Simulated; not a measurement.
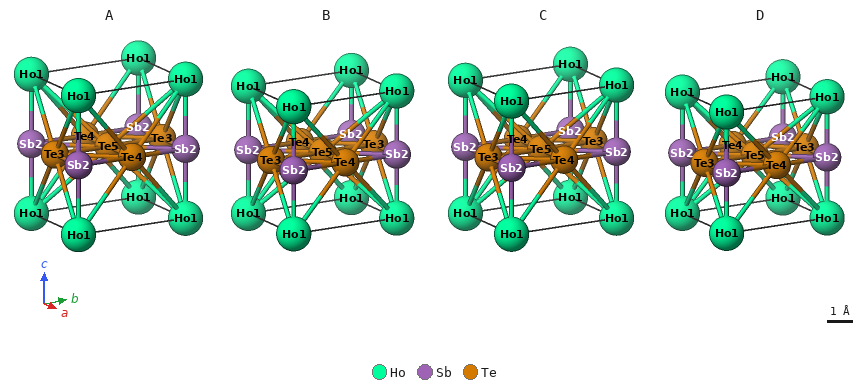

4 geometries from one relaxation of solid HoSbTe₃ (a generated structure, set up in P6/mmm) (coarse preliminary run), in shuffled order. Style: ball-and-stick. Shown: the cell of the calculation, slightly off an axis.

All numbers below come from DFT PBE, scalar-relativistic, plane waves, PAW; 4f electrons in the core of a trivalent norm-conserving potential. Set-up: plane-wave cutoff 690 eV; k-point mesh 3 × 3 × 4; occupations gaussian; smearing width 0.1 eV; no spin polarisation; cell and atoms relaxed; force threshold 0.04 eV/Å; at most 70 steps.

Put them in the order of the run, from the start to the converged end.

Answer. D, B, C, A. They are steps 0, 1, 2, 5, at +2.366 eV per cell of the calculation, +0.934 eV per cell of the calculation, +0.231 eV per cell of the calculation relative to the last. After 4 accepted moves (5 points after the start) the energy has fallen by 2.366 eV per cell of the calculation. All forces vanish by symmetry, so only the cell relaxes. Pressure: 16.71 GPa at the start and 0.17 GPa at the end. The SCF was repeated once at an unchanged geometry on a basis and grid sized afresh for the cell, which shifted the energy by 10.2 meV per cell of the calculation at most. The atoms keep their places relative to the cell (all moves are under 0.005 Å). The volume changes by +30.2 %, with a = b 6.056 → 6.453 Å (+6.6 %), c 5.002 → 5.737 Å (+14.7 %). Among the contacts that change: Ho1–Te3 3.927 → 4.317 Å, Ho1–Sb2 2.501 → 2.868 Å, Te3–Te4 3.028 → 3.227 Å, Sb2–Te3 3.028 → 3.227 Å. The space group stays P6/mmm (No. 191). The run took 2.2 min on 1 thread of Intel(R) Xeon(R) Processor @ 2.50GHz (Skylake/Cascade Lake) (shared host), peak memory 0.65 GiB.
